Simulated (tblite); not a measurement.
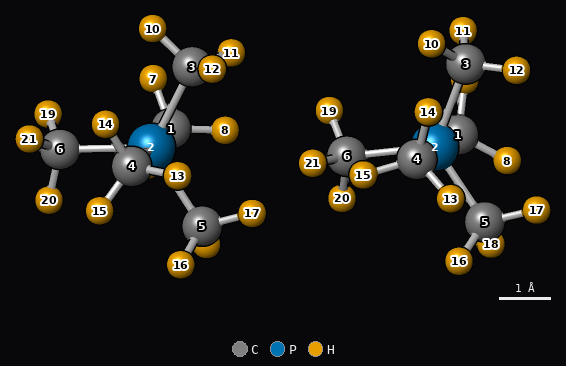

Two geometries of C5H15P, drawn at one scale. One is the start of a relaxation, the other its converged end. The picture is a ball-and-stick view, seen from a free direction.

Level of theory: GFN2-xTB geometry optimisation, gas phase (tblite). 

Which one is relaxed?

Answer. The left one is the relaxed one. The atom that moves furthest after the best rigid fit is an H atom (1.12 Å). Largest moves by element: H 1.12 Å, C 0.21 Å, P 0.01 Å. Near-neighbour distances that change, for instance: C–P 1.799 → 1.955 Å, C–P 1.822 → 1.954 Å, C–P 1.789 → 1.857 Å, C–P 1.826 → 1.857 Å. Among the angles between lasting bonds that change: H–C–H 105.1° → 110.5°, H–C–H 113.6° → 108.5°, C–P–C 85.8° → 90.1°. Among other motions, groups turn about C–P by about 55°, C–P by about 20°. After 137 geometry steps the energy has fallen by 166.4 kJ/mol. Cost: 1.1 s on 1 thread of Arm Neoverse V1, with other jobs on the host.
